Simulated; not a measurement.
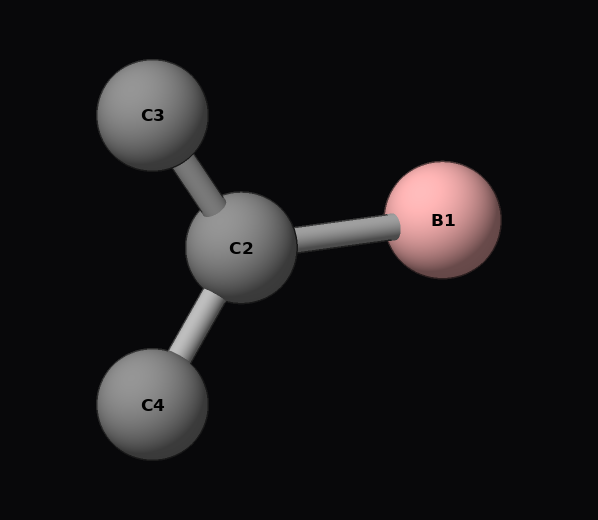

The questions are on Mulliken charges. The species has charge +1 and is a spin singlet. Computed geometry: PBE0-D4/def2-TZVP optimisation. No frequency run is at hand to confirm it as a minimum. Level of theory: RKS PBE0-D4/def2-TZVP.

List the Mulliken charges.

```csv
atom,value (e)
B1,0.52
C2,0.08
C3,0.20
C4,0.20
```

Mulliken values depend strongly on the basis set and can even reverse the polarity of a bond.

Timing: a run of the PBE0-D4/def2-TZVP calculation behind this (4 atoms in its input) took 6 s of wall time on 2 threads of Intel Xeon Platinum 8488C. The host was shared, so the time is rough. The program was a development build.
